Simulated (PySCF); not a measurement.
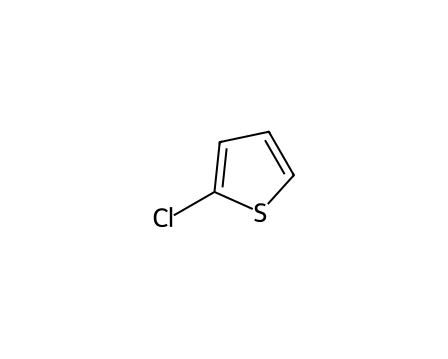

A structural formula.

> Transcribe the drawing into SMILES.

Clc1cccs1

> Give the formula, hydrogens included.

C4H3ClS.

> An optimisation with GFN2-xTB gave a structure of which point group?

Cs.

The parts below concern this one geometry. Atoms keep their numbers from picture to picture. The geometry was computed by an optimisation with GFN2-xTB. No frequency run is at hand to confirm it as a minimum.

Dipole moment

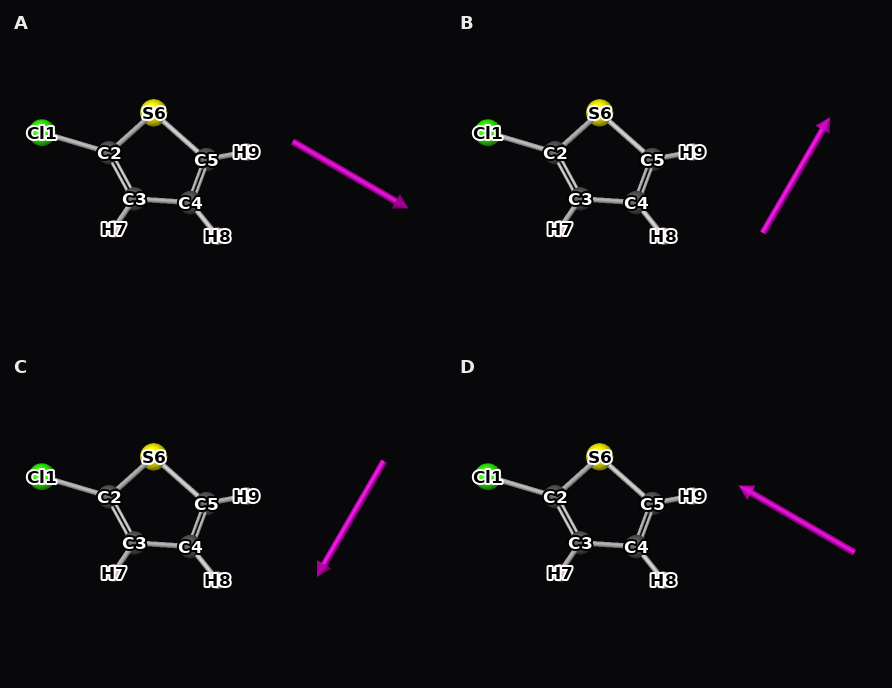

The same molecule four times, each with an arrow. No frequency run is at hand to confirm it as a minimum. Method: PBE0/pcSseg-1, gas phase (PySCF 2.14.0).

> Which arrow points along the dipole moment, from the negative to the positive end?

A. The dipole moment is 1.62 D; it points from the side of Cl1 to the side of H8 (the outermost atoms at the two ends).

Charges

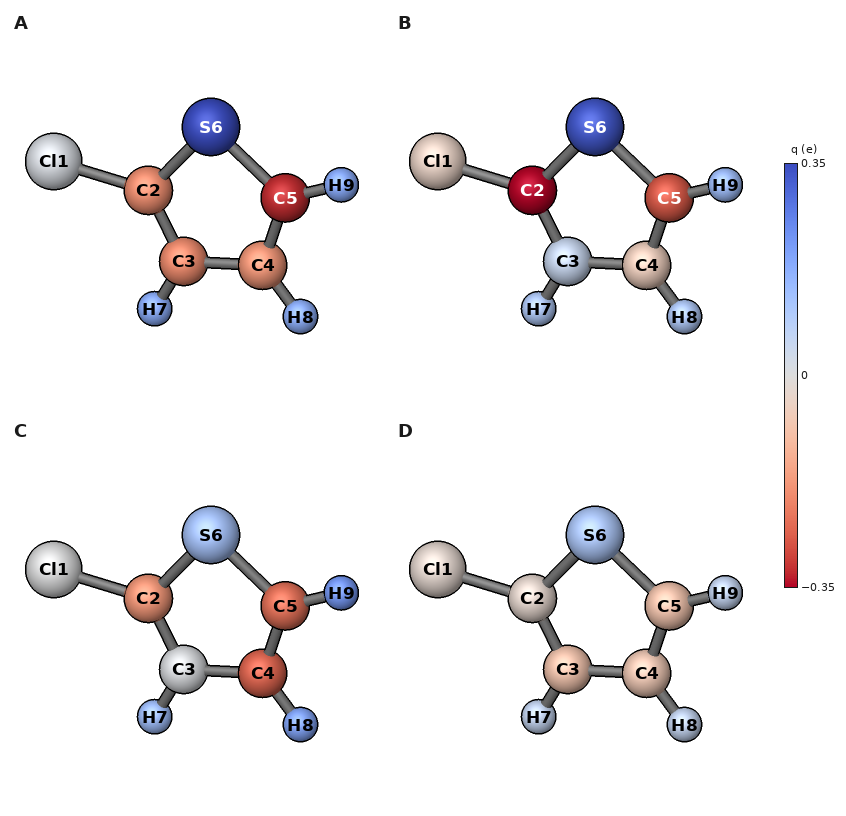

Atomic charges of one calculation by 4 schemes, on one colour scale. No frequency run is at hand to confirm it as a minimum. Computed with PBE0/pcSseg-1 (PySCF 2.14.0).

> The schemes are ESP-fitted, Hirshfeld, IAO, Mulliken. Which panel shows which?

A IAO, B Mulliken, C ESP-fitted, D Hirshfeld.

List the charges (e), one line for each set of equivalent atoms.

| atom | IAO | Mulliken | ESP-fitted | Hirshfeld |
| --- | --- | --- | --- | --- |
| Cl1 | 0.01 | −0.04 | 0.00 | −0.02 |
| C2 | −0.19 | −0.35 | −0.18 | −0.02 |
| C3 | −0.19 | 0.05 | 0.01 | −0.08 |
| C4 | −0.18 | −0.06 | −0.25 | −0.07 |
| C5 | −0.32 | −0.27 | −0.24 | −0.08 |
| S6 | 0.35 | 0.33 | 0.12 | 0.11 |
| H7 | 0.17 | 0.10 | 0.13 | 0.06 |
| H8 | 0.17 | 0.10 | 0.19 | 0.06 |
| H9 | 0.18 | 0.13 | 0.22 | 0.06 |

NMR shielding

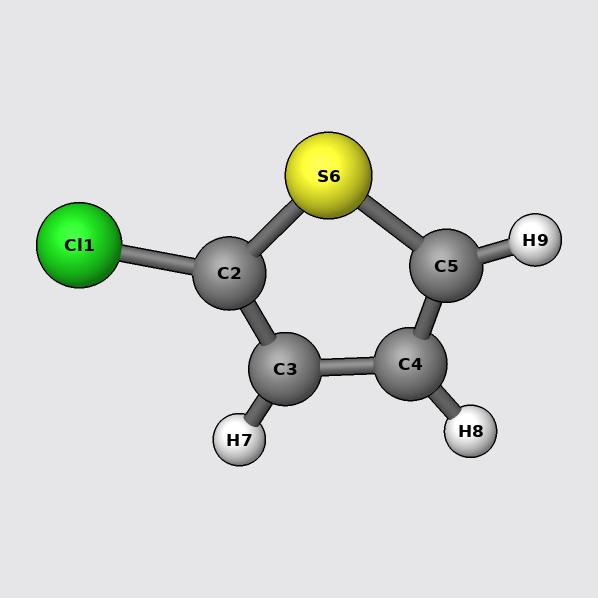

No frequency run is at hand to confirm it as a minimum. Properties computed with GIAO PBE0/pcSseg-1 NMR shielding, non-relativistic, gas phase (PySCF 2.14.0). Principal shieldings σ11 ≤ σ22 ≤ σ33, span Ω = σ33 − σ11, skew κ = 3(σiso − σ22)/Ω.

Give the shielding tensors of the S atoms.

| atom | σ11 | σ22 | σ33 | σiso | Ω | κ |
| --- | --- | --- | --- | --- | --- | --- |
| S6 | 91.6 | 299.0 | 375.4 | 255.3 | 283.8 | −0.46 |

Shieldings and span in ppm.

Mulliken values depend strongly on the basis set and can even reverse the polarity of a bond.

Timing: the PBE0/pcSseg-1 NMR shielding run behind this (9 atoms in its input) took 11 s on one thread (processor not recorded).
